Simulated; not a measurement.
## GeH/GeH (chair multilayer): the gap up the ladder of methods

Wanted: a ladder of band gaps for GeH/GeH (chair multilayer), from density functionals to G0W0.

Calculated with an electronic-structure code; density functionals, hybrids and G0W0, plane waves, PAW.

### Step 1. Starting point

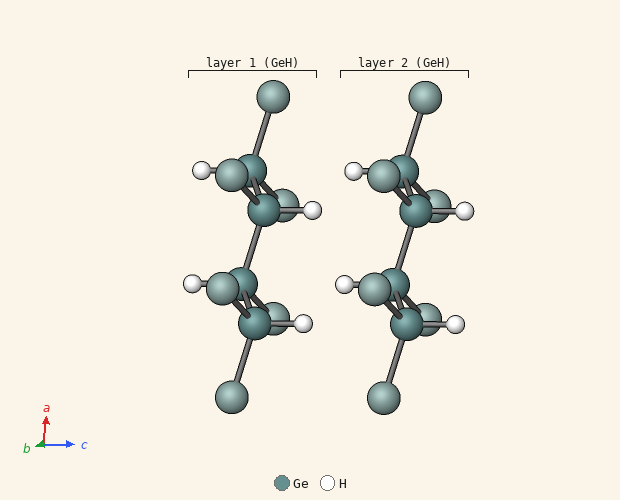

The starting structure, seen from the side, with the c axis across the page (germanium teal, hydrogen white). 2×1×1 cells are drawn. Some periodic images of atoms are drawn too.

The cell holds 8 atoms: 4 Ge and 4 H. Its edges and angles: a = 4.047 Å, b = 4.047 Å, c = 40.600 Å, α = 90.0°, β = 90.0°, γ = 120.0°. Regions: layer 1 (GeH), 4 atoms (2 Ge and 2 H); layer 2 (GeH), 4 atoms (2 Ge and 2 H). Vacuum lies along c.

The structure was relaxed with PBE-D3(BJ). At the settings of the band run the largest force is still 0.05 eV/Å. The runs that relaxed it are not among those shown. The Coulomb interaction is cut off across the vacuum.

The logs state that the PAW files were generated under PBE.

### Step 2. PBE on the 6×6×1 mesh

Levels along a band path and on the mesh show where this functional puts the band edges.

This step: DFT, PBE, plane waves, PAW; PAW set soft_1.

File input.yaml:

```yaml
crystal:
  lattice:
    - [4.0468565265, 0.0, 0.0]
    - [-2.0234282633, 3.5046805574, 0.0]
    - [0.0, 0.0, 40.6]
  atoms:
    - { symbol: Ge, position: [0.3333333333, 0.6666666667, 0.4493656809] }
    - { symbol: Ge, position: [0.6666666667, 0.3333333333, 0.4312639235] }
    - { symbol: H, position: [0.3333333333, 0.6666666667, 0.4874590013] }
    - { symbol: H, position: [0.6666666667, 0.3333333333, 0.3930794254] }
    - { symbol: Ge, position: [0.3333333333, 0.6666666667, 0.5687360765] }
    - { symbol: Ge, position: [0.6666666667, 0.3333333333, 0.5506343191] }
    - { symbol: H, position: [0.3333333333, 0.6666666667, 0.6069205746] }
    - { symbol: H, position: [0.6666666667, 0.3333333333, 0.5125409987] }
  periodic: [true, true, false]
kpoints:
  mp_grid: { grid: [6, 6, 1] }
  band_path:
    path:
      - [0, 0, 0]
      - [0.5, 0, 0]
      - [0.3333333333333, 0.3333333333333, 0]
      - [0, 0, 0]
    npoints: 10
hamiltonian:
  xc: pbe
  pseudopotentials: { kind: paw, paw: { folder: soft_1 } }
scf:
  occupations: { method: fermi_dirac, width: 0.02 }
  n_extra_bands: 6
output:
  eigenvalues: true
  forces: true
  stress: true
  write_density: true
  write_potential: true
  elf: true
  volumetric_format: npy
```

Run with:

```bash
$ dft run input.yaml --threads 4 --pin off --max-ram 17510MiB --backend cpu --events-out ev --progress --plain --runs-dir out
```

Numbers of over 12 decimals in the logs are rounded to 6 here.

The program printed:

```text
scf.n_extra_bands = 6 over 30 filled bands (N_el = 60.0): the run solves 36 bands
Engine: dft, x86_64-unknown-linux-gnu
Pseudopotentials: kind: paw
Pseudopotential: Ge, paw, valence charge 14, recommended cutoff 420 eV (normal), soft_1/Ge.paw
Pseudopotential: H, paw, valence charge 1, recommended cutoff 420 eV (normal), soft_1/H.paw
Functional definition: PBE
  parameter kappa = 0.804
  parameter beta = 0.066725
  exchange = pbe_x(kappa = kappa, mu = beta*pi^2/3)
  correlation = pbe_c(beta = beta)
Crystal: 8 atoms, lattice volume = 575.827 Å³
Basis set: ecut = 420 eV, 11295 PW (Γ), exchange–correlation on 60×60×576 points (8 copies of the dense FFT grid, shifted against one another)
Bands: 36, of which v1, the nominal top of the filled ones, is band 30 counted from 1 (29 counted from 0)
Symmetry: 12 space group operations
Space group: P-3m1 (ITA 164), of the structure as read, at distance tolerance 8.3e-5 Å
k-points: 7 of 36
Non-local potential: Ge, projectors of the file, l = 0: 2, l = 1: 2, l = 2: 3, l = 3: 1
Non-local potential: H, projectors of the file, l = 0: 2, l = 1: 1
PAW form: soft (Blöchl's): semilocal exchange-correlation on the pseudo side does not see the compensation charge
PAW one-centre angular grid: Ge, 590 points (default); XC on 64 Gauss nodes
PAW one-centre angular grid: H, 110 points (default); XC on 64 Gauss nodes
Initial density: superposition of atomic densities (neutral atoms: chi_scale 0, normalization atom)
Initial wavefunctions: pseudopotential atomic-orbital guess
Functional: x = pbe(κ = 0.804, μ = 0.219515), c = pbe(β = 0.066725)
SCF iter   1: F=—  HF=-17243.507372 eV  |F-HF|=—  |Δ(HF+E_count)|=         —  Δρ=2.73e-2  dr2=3.52e0  ethr=3.10e-3  ⟨swp⟩=10.9  Hψ=1314  notcnv=0
preconditioner: auto → Resta (q_TF=auto, 1.872 Å⁻¹)  ε∞=1.6  [insulator: Δε(μ)=0.991 eV  Ē_g=9.140 eV  σ=0.020 eV  W_gap=1.00  n_scr=66 (ndim 8)  ℏωp=6.9 eV  f_vac=0.733  D(μ)=0.00/eV (n_scr^D=0)  ε∞_Penn≈1.6  vacuum switching on, ρ_ref=6.1e-3 e/Å³]
SCF iter   2: F=—  HF=-17242.725697 eV  |F-HF|=—  |Δ(HF+E_count)|=   7.82e-1  Δρ=1.18e-2  dr2=7.11e-1  ethr=3.10e-3  ⟨swp⟩=3.0  Hψ=405  notcnv=0  defer=11
SCF iter   3: F=—  HF=-17242.572923 eV  |F-HF|=—  |Δ(HF+E_count)|=   1.53e-1  Δρ=1.75e-3  dr2=5.86e-2  ethr=1.19e-3  ⟨swp⟩=3.6  Hψ=390  notcnv=0  defer=11
SCF iter   4: F=—  HF=-17242.566628 eV  |F-HF|=—  |Δ(HF+E_count)|=   6.29e-3  Δρ=9.51e-4  dr2=2.27e-2  ethr=9.76e-5  ⟨swp⟩=5.0  Hψ=446  notcnv=0  defer=11
SCF iter   5: F=—  HF=-17242.563855 eV  |F-HF|=—  |Δ(HF+E_count)|=   2.77e-3  Δρ=3.78e-4  dr2=2.17e-3  ethr=3.79e-5  ⟨swp⟩=3.3  Hψ=373  notcnv=0  defer=11
SCF iter   6: F=—  HF=-17242.563930 eV  |F-HF|=—  |Δ(HF+E_count)|=   7.44e-5  Δρ=8.11e-5  dr2=8.75e-5  ethr=3.62e-6  ⟨swp⟩=3.6  Hψ=510  notcnv=0  defer=11
SCF iter   7: F=—  HF=-17242.563988 eV  |F-HF|=—  |Δ(HF+E_count)|=   5.84e-5  Δρ=2.33e-5  dr2=2.57e-6  ethr=1.46e-7  ⟨swp⟩=2.4  Hψ=474  notcnv=0  defer=11
SCF iter   8: F=—  HF=-17242.563992 eV  |F-HF|=—  |Δ(HF+E_count)|=   3.57e-6  Δρ=4.99e-6  dr2=1.53e-7  ethr=4.29e-9  ⟨swp⟩=3.4  Hψ=495  notcnv=0  defer=11
SCF iter   9: F=-17242.563992 eV  HF=-17242.563992 eV  |F-HF|=1.38e-8  |Δ(HF+E_count)|=   2.34e-7  Δρ=1.22e-6  dr2=9.77e-9  ethr=1.67e-10  ⟨swp⟩=23.9  Hψ=2350  notcnv=0
SCF 1 converged in 9 iterations: F = -17242.563992 eV  dr2 = 9.77e-9
[...]
NSCF: frozen V_eff on 31 k-points
WARN: The output density's exchange-correlation potential varies sharply where the density is thin. Do not read a vacuum level from v_tot or v_xc, or from such a field of the output density. On a cell that repeats whose density bears no net charge and no dipole along the vacuum's axis use v_es (v_loc + v_h of the components); under efield.dipole_correction with no amplitude use v_es + v_field, which holds any externa [...]
SCF converged after 9 iterations
Free energy (F): -17242.563992 eV
Harris-Foulkes:  -17242.563992 eV  (|F-HF|=1.38e-8)
Internal energy: -17242.563992 eV  (E = F + TS)
E sigma→0 (E₀):  -17242.563992 eV
Fermi energy:    -4.394776 eV
--- Per-component energies (eV) ---
  E_band       = -1346.824984
  E_kinetic    = 422.013157
  E_local      = -176777.996103  (includes V_loc(G=0)·N_el)
  E_nonlocal   = 876.602444
  E_hartree    = 87805.823550
  E_xc         = -319.696600
  E_vxc        = -303.074434  (∫ρ·V_xc dr)
  E_paw        = -8059.663323  (= ΣΔE_a)
  E_vpaw       = -1176.017684  (= ΣTr[D̂ρ^β])
  E_aug_tail   = -0.003645  (compensation charges beyond the density's cutoff)
  E_ewald      = 78810.356527
  E_smearing   = -0.000000  (= −TS)
  E_closure    = 0.000000  (closes the sum)
  Σ components = -17242.563992   (vs F -17242.563992, Δ=0.00e0)
--- Forces (eV/Å), atoms counted from 1 ---
  atom   1  Ge    -0.00000000     0.00000000    -0.04964273
  atom   2  Ge     0.00000000    -0.00000000    -0.05114218
  atom   3  H      0.00000000    -0.00000000    -0.00839535
  atom   4  H     -0.00000000     0.00000000    -0.01419031
  atom   5  Ge    -0.00000000     0.00000000     0.05114218
  atom   6  Ge     0.00000000    -0.00000000     0.04964273
  atom   7  H      0.00000000    -0.00000000     0.01419031
  atom   8  H     -0.00000000     0.00000000     0.00839535
  max |Σ_I F_I| component: 6.94e-18 eV/Å
--- 2D stress c σ (N/m, compression-positive) ---
        1.026737       0.000000       0.000000
        0.000000       1.026737       0.000000
        0.000000       0.000000       0.000000
  P = ½ c Tr σ = 1.0267 N/m
--- Band table (eV; the first three rows and the last of 7) ---
  k-point 0: bands = [... 26 lower, -4.9403, -4.9403, -4.8865, -4.8865, -3.9183, -3.6350, -1.0468, -0.7842, ... 2 higher]
  k-point 1: bands = [... 26 lower, -6.9564, -6.5523, -5.4614, -5.4020, -2.5315, -2.3878, -1.0698 (-1.0698°), -0.7318 (-0.7318°), ... 2 higher]
  k-point 2: bands = [... 26 lower, -7.5799, -7.3531, -6.1815, -6.1179, -2.9527, -2.6774, -1.0485, -0.5975 (-0.5975°), ... 2 higher]
  k-point 6: bands = [... 26 lower, -8.2030, -8.1135, -7.7134, -7.7134, -1.1101, -0.9031, -0.9031, -0.0447, ... 2 higher]
  ° read free of the cell's end (the report's vacuum.weakly_bound_levels)
```

It took 2.9 s on 4 threads of AMD EPYC 9R45, shared host; peak memory 1 GiB; 11 s of CPU time.

Numbers from this step:

- filled bands: 30
- gap: 0.9682 eV
- valence top at: Γ
- conduction bottom at: Γ
- least direct gap: 0.9682 eV
- cell height: 40.6 Å
- thickness between outer atoms: 8.682 Å
- ionisation potential (top face): 4.887 eV
- electron affinity (top face): 3.918 eV

Over mesh and path the gap is 0.968 eV, direct, at k = Γ. The program's warnings for this run: xc potential rough in thin density.

### Step 3. PBE+SOC on the 6×6×1 mesh

This run has two-component orbitals with spin-orbit coupling.

This step: DFT, PBE with spin-orbit coupling, plane waves, PAW; PAW set soft_1.

input.yaml: that of step 2 with these lines changed.

```diff
@@ -18,14 +18,13 @@
   band_path:
-    path:
-      - [0, 0, 0]
-      - [0.5, 0, 0]
-      - [0.3333333333333, 0.3333333333333, 0]
-      - [0, 0, 0]
-    npoints: 10
+    path: [[0.0, 0.0, 0.0], [0.5, 0.0, 0.0], [0.3333333333, 0.3333333333, 0.0]]
+    npoints: 1
 hamiltonian:
   xc: pbe
-  pseudopotentials: { kind: paw, paw: { folder: soft_1 } }
+  pseudopotentials: { kind: paw_fr, paw: { folder: soft_1 } }
 scf:
   occupations: { method: fermi_dirac, width: 0.02 }
-  n_extra_bands: 6
+  n_extra_bands: 12
+magnetization:
+  noncollinear: true
+  spin_orbit: true
 output:
@@ -34,5 +33 @@
   stress: true
-  write_density: true
-  write_potential: true
-  elf: true
-  volumetric_format: npy
```

The program printed:

```text
[...]
non-collinear run that drives no moment, with spin-orbit: no starting moment large enough to seed its density (crystal.atoms[].spin), no starting occupations that ask for one, no magnetisation constraint and no magnetic field, so the semilocal B_xc is pinned to zero
Crystal: 8 atoms, lattice volume = 575.827 Å³
Basis set: ecut = 420 eV, 11295 PW (Γ), exchange–correlation on 60×60×576 points (8 copies of the dense FFT grid, shifted against one another)
Bands: 72, of which v1, the nominal top of the filled ones, is band 60 counted from 1 (59 counted from 0)
Symmetry: 12 space group operations + 12 with time reversal
[...]
k-points: 7 of 36
Projection manifold: j_resolved (fully-relativistic pseudo-atomic orbitals)
[...]
atom   5  Ge    -0.00000000     0.00000000     0.05152372
  atom   6  Ge     0.00000000    -0.00000000     0.04921043
  atom   7  H      0.00000000    -0.00000000     0.01242058
  atom   8  H     -0.00000000     0.00000000     0.01015633
  max |Σ_I F_I| component: 3.30e-17 eV/Å
--- 2D stress c σ (N/m, compression-positive) ---
        1.014026      -0.000000       0.000000
        0.000000       1.014026       0.000000
        0.000000       0.000000       0.000000
  P = ½ c Tr σ = 1.0140 N/m
--- Band table (eV; the first three rows and the last of 7) ---
  k-point 0: bands = [... 56 lower, -4.8463, -4.8463, -4.7912, -4.7912, -3.9167, -3.9167, -3.6346, -3.6346, ... 8 higher]
  k-point 1: bands = [... 56 lower, -5.4595, -5.4595, -5.3999, -5.3999, -2.5319, -2.5319, -2.3879, -2.3879, ... 8 higher]
  k-point 2: bands = [... 56 lower, -6.1800, -6.1800, -6.1164, -6.1164, -2.9518, -2.9518, -2.6765, -2.6765, ... 8 higher]
  k-point 6: bands = [... 56 lower, -7.7256, -7.7256, -7.6973, -7.6973, -1.1093, -1.1093, -0.9127, -0.9127, ... 8 higher]
  ° read free of the cell's end (the report's vacuum.weakly_bound_levels)
[key lines of the parts left out:]
SCF converged after 9 iterations
Magnetization: |M| = 0.0000 μB,  M = (+0.0000, +0.0000, +0.0000) μB
Free energy (F): -17242.960162 eV
Fermi energy:    -4.353345 eV
```

Wall time 11 s (4 threads); peak memory 2.7 GiB.

Numbers from this step:

```yaml
gap: 0.8745 eV
valence_top_at: Γ
conduction_bottom_at: Γ
least_direct_gap: 0.8745 eV
cell_height: 40.6 Å
thickness_between_outer_atoms: 8.682 Å
ionisation_potential_top_face: 4.791 eV
electron_affinity_top_face: 3.917 eV
```

Over mesh and listed points the gap is 0.875 eV, direct, at k = Γ. PBE+SOC against PBE: 0.875 − 0.968 = −0.093 eV, with the same mesh, set of files (read in its fully relativistic form for the spin-orbit run) and cutoff, and both edges at the same k points. The spin-orbit run sees mesh and listed points alone, so its gap is an upper bound: the coupling can move an edge off these points, and the change over the zone, its sign included where it is small, is not known.

### Step 4. HSE06 on the 3×3×1 mesh

HSE06 mixes in a quarter of exact exchange at short range.

This step: DFT, HSE06, plane waves, PAW; PAW set soft_1.

input.yaml: that of step 3 with these lines changed.

```diff
@@ -16,3 +16,3 @@
 kpoints:
-  mp_grid: { grid: [6, 6, 1] }
+  mp_grid: { grid: [3, 3, 1] }
   band_path:
@@ -21,13 +21,8 @@
 hamiltonian:
-  xc: pbe
-  pseudopotentials: { kind: paw_fr, paw: { folder: soft_1 } }
+  xc: hse06
+  pseudopotentials: { kind: paw, paw: { folder: soft_1 } }
 scf:
-  occupations: { method: fermi_dirac, width: 0.02 }
-  n_extra_bands: 12
-magnetization:
-  noncollinear: true
-  spin_orbit: true
+  occupations: { method: fixed }
+  n_extra_bands: 6
 output:
   eigenvalues: true
-  forces: true
-  stress: true
```

The program printed:

```text
[...]
davidson cushion auto → on  (no smearing: the cushion is to keep the highest requested band from converging to the state above it; pin scf.eigensolver.cushion to override)
Crystal: 8 atoms, lattice volume = 575.827 Å³
Basis set: ecut = 420 eV, 11295 PW (Γ)
Bands: 36, of which v1, the nominal top of the filled ones, is band 30 counted from 1 (29 counted from 0)
[... 1 set-up line as in the run before ...]
[...]
k-points: 3 of 9
[...]
Internal energy: -17245.619205 eV  (E = F + TS)
E sigma→0 (E₀):  -17245.619205 eV
Fermi energy:    -5.276477 eV
[...]
--- Band table (eV) ---
  k-point 0: bands = [... 26 lower, -5.3343, -5.3343, -5.2765, -5.2765, -3.4183, -3.1912, -0.7359, -0.5257, ... 2 higher]
  k-point 1: bands = [... 26 lower, -8.2914, -8.0164, -6.6603, -6.5928, -2.5561, -2.2593, -0.5869, -0.2001, ... 2 higher]
  k-point 2: bands = [... 26 lower, -8.7931, -8.7008, -8.4168, -8.4168, -0.7720, -0.4090, -0.4090, 0.3576, ... 2 higher]
  the weakly bound empty levels are not read free of the cell's end (exact_exchange)
[key lines of the parts left out:]
Free energy (F): -17245.619205 eV
```

The job ended after 32 s (4 threads; peak memory 4.3 GiB).

This step gave:

```yaml
gap: 1.858 eV
valence_top_at: Γ
conduction_bottom_at: Γ
least_direct_gap: 1.858 eV
ionisation_potential_top_face: 5.276 eV
electron_affinity_top_face: 3.418 eV
exact_exchange_fraction: 0.25
```

Over mesh and listed points the gap is 1.858 eV, direct, at k = Γ. HSE06 against PBE: 1.858 − 0.968 = +0.890 eV. The runs also differ in mesh (6×6×1 and 3×3×1), so how much of this comes from the functional alone is not known.

### Step 5. G0W0@PBE, 3×3×1 mesh, 462 empty bands, screening to 50 eV, PAW set soft_1 files

G0W0 replaces the xc potential by a self-energy built once from the orbitals of the start. Levels are corrected in the window of bands that the input names, at points of the mesh.

This step: G0W0 on PBE, plane waves, PAW; PAW set soft_1.

input.yaml: that of step 4 with these lines changed.

```diff
@@ -17,7 +17,4 @@
   mp_grid: { grid: [3, 3, 1] }
-  band_path:
-    path: [[0.0, 0.0, 0.0], [0.5, 0.0, 0.0], [0.3333333333, 0.3333333333, 0.0]]
-    npoints: 1
 hamiltonian:
-  xc: hse06
+  xc: pbe
   pseudopotentials: { kind: paw, paw: { folder: soft_1 } }
@@ -25,4 +22,8 @@
   occupations: { method: fixed }
-  n_extra_bands: 6
-output:
-  eigenvalues: true
+  convergence: { dr2_threshold: 1.0e-10 }
+gw:
+  n_empty_bands: 462
+  ecut_chi: 50.0
+  qp_bands: [v2, c2]
+  qp_kpoints: band_edges
+  screening: { model: contour_deformation }
```

The program printed:

```text
[...]
Crystal: 8 atoms, lattice volume = 575.827 Å³
Basis set: ecut = 420 eV, 11295 PW (Γ)
Bands: 38, of which v1, the nominal top of the filled ones, is band 30 counted from 1 (29 counted from 0)
[... 1 set-up line as in the run before ...]
[...]
k-points: 3 of 9
[...]
0    31     -3.8591   -10.0336    -3.7506   -14.3184  0.7053    -3.3054    -3.3249  root
     0    32     -3.5808    -9.5280    -3.7879   -13.7540  0.6946    -3.1273    -3.1426  root
     1    29     -6.1045   -15.3670     2.1543   -13.0104  0.6841    -6.3094    -6.3067  root
     1    30     -6.0402   -15.4360     2.1309   -13.1151  0.6865    -6.2323    -6.2302  root
     1    31     -2.8822    -7.3573    -3.8143   -11.3789  0.7089    -2.6721    -2.6750  root
     1    32     -2.6067    -7.6907    -3.9419   -11.8757  0.6954    -2.3591    -2.3637  root
[key lines of the parts left out:]
SCF converged after 12 iterations
Free energy (F): -17241.851975 eV
Fermi energy:    -4.804688 eV
```

Elapsed: 16 s, on 4 threads; peak memory 3 GiB; 59 s of CPU time.

Numbers from this step:

```yaml
bands_summed: 492
plane_waves_in_the_screening_matrix: 485
g0w0_gap_over_the_corrected_points: 1.601 eV
k_of_the_valence_top: 0, 0, 0
k_of_the_conduction_bottom: 0, 0, 0
starting_gap_on_the_mesh: 0.9456 eV
z_at_the_valence_top: 0.6965
z_at_the_conduction_bottom: 0.7053
least_direct_g0w0_gap_over_the_corrected_points: 1.601 eV
```

Over 2 of 3 irreducible mesh points the G0W0 gap is 1.601 eV, direct, at k = Γ. The PBE gap of this run on the mesh is 0.946 eV. The two states that bound the G0W0 gap lie that far apart at the start, so the correction of the gap is 1.601 − 0.946 = +0.655 eV.

### Step 6. The ladder

Each gap is the least one over the points named; times are wall times on shared hosts, not benchmarks. A G0W0 time includes the run's own self-consistent start. Runs with listed points see these and the mesh alone, so an edge that moves elsewhere is missed. Rows marked * are further runs, not shown as steps, whose inputs differ from the G0W0 step on the same start in the columns given; solver thresholds can differ too.

```
    level   mesh       files, cutoff  bands summed, screening                          points  gap (eV)  valence top  conduction bottom  least direct gap (eV)   time
      PBE  6×6×1  soft_1 PAW, 420 eV                        -                   mesh and path     0.968            Γ                  Γ                  0.968  2.9 s
  PBE+SOC  6×6×1  soft_1 PAW, 420 eV                        -          mesh and listed points     0.875            Γ                  Γ                  0.875   11 s
    HSE06  3×3×1  soft_1 PAW, 420 eV                        -          mesh and listed points     1.858            Γ                  Γ                  1.858   32 s
G0W0@PBE*  3×3×1  soft_1 PAW, 420 eV               223, 28 eV  2 of 3 irreducible mesh points     1.461            Γ                  Γ                  1.461  5.7 s
 G0W0@PBE  3×3×1  soft_1 PAW, 420 eV               492, 50 eV  2 of 3 irreducible mesh points     1.601            Γ                  Γ                  1.601   16 s
```

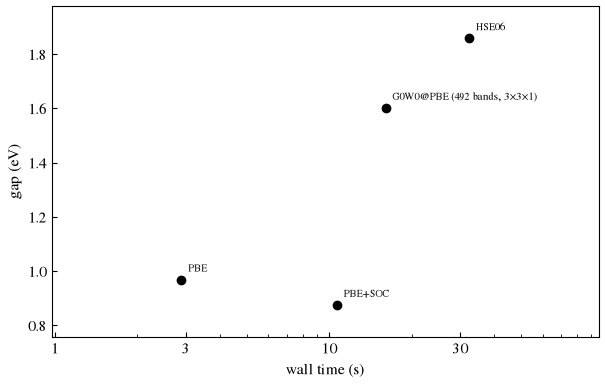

Gap against wall time for the runs shown as steps.

### Step 7. Results

| Item | Value |
| --- | --- |
| PBE, over mesh and path | 0.968 eV |
| PBE+SOC, over mesh and listed points | 0.875 eV |
| HSE06, over mesh and listed points | 1.858 eV |
| G0W0@PBE (492 bands, 3×3×1), over 2 of 3 irreducible mesh points | 1.601 eV |
| known limits | finite bands, screening cutoff and k mesh; no spin-orbit coupling in G0W0; screening cutoff under 40 eV in some runs |

What this shows: The rows run from 0.875 eV (PBE+SOC) to 1.858 eV (HSE06). They differ in mesh, bands and screening cutoff of G0W0 and the points over which the gap was sought as well as in level, so only pairs that share these are like for like. PBE+SOC against PBE: 0.875 − 0.968 = −0.093 eV, with the same mesh, set of files (read in its fully relativistic form for the spin-orbit run) and cutoff, and both edges at the same k points. The spin-orbit run sees mesh and listed points alone, so its gap is an upper bound: the coupling can move an edge off these points, and the change over the zone, its sign included where it is small, is not known. G0W0@PBE (492 bands, 3×3×1) moves the gap of its own start on the mesh by 1.601 − 0.946 = +0.655 eV, between the same two levels. Both edges that PBE shows over mesh and path lie at k points where levels were corrected. Levels at other points were not corrected, so a lower G0W0 gap elsewhere in the zone is not ruled out. What spin-orbit coupling does to the G0W0 levels was not computed, so no sum with the G0W0 gap is formed. For G0W0@PBE: from 223 bands and 28 eV to 492 bands and 50 eV the gap moves by 1.601 − 1.461 = +0.140 eV; bands and screening cutoff rise together, so their parts are not told apart. Two runs can't test a law of convergence, so the limit is not known. The G0W0 runs are scalar-relativistic. No pair of G0W0 runs that differ in the mesh alone is shown (3×3×1 is a supercell whose nearest images lie 12 Å apart), so the error from the mesh is not known here. G0W0 is shown with one set of atomic data (soft_1 PAW), so the error from the files is not known here. A screening cutoff under 40 eV is crude: G0W0@PBE with 223 bands at 28 eV.

[Paths, hosts, dates, memory and timing lines, banners, echoed tables and standing remarks are left out of the program output.]

[Logs are printed without paths, hosts, clocks, repeated set-up lines and the standing remarks that a program may print on its own settings, such as how far it seeks lower states.]

[Runs of the session that timed out or met a known fault of the program may be left out.]

[Cells called generated may have been cut or substituted from an entry of the Crystallography Open Database or the Materials Project.]

[Hosts, paths, dates, database ids (printed as entryN), source tags and the programs' standing remarks are cut or masked in the printed files.]
